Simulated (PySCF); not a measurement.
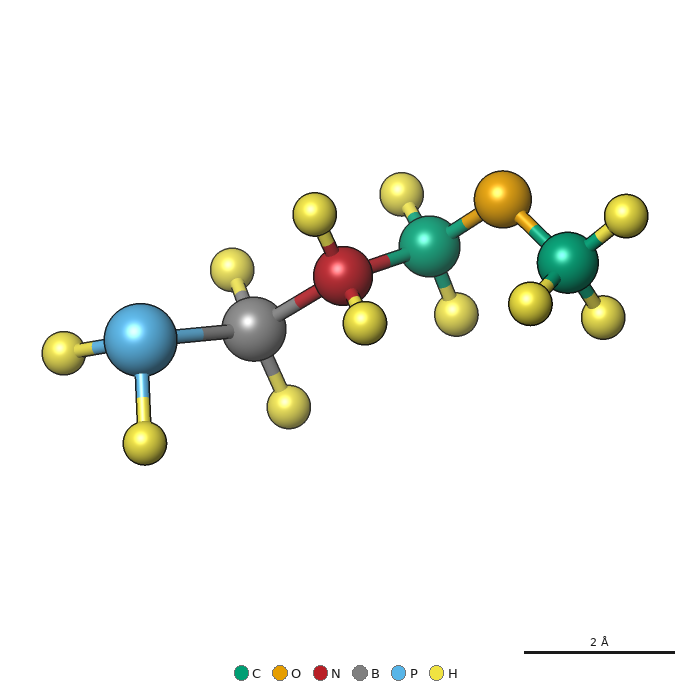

Ball-and-stick drawing of a structure.

The geometry was computed by an optimisation with PBE0-D3(BJ)/def2-SVP. No frequency run is at hand to confirm it as a minimum.

Identify the structure.

It has 17 atoms: 2 carbon, 11 hydrogen, 1 boron, 1 nitrogen, 1 oxygen and 1 phosphorus (C2H11BNOP). Its SMILES string is `COC[NH2+][BH2-]P`. It has no ring. Among its groups: ether, B–H bond. The point group is C1. Coordination: 2 C tetrahedral; 1 O bent; 1 N tetrahedral; 1 B tetrahedral; 1 P trigonal pyramidal.

The PBE0-D3(BJ)/def2-SVP geometry optimisation behind this (17 atoms in its input) needed 64 s on one thread (processor not recorded).
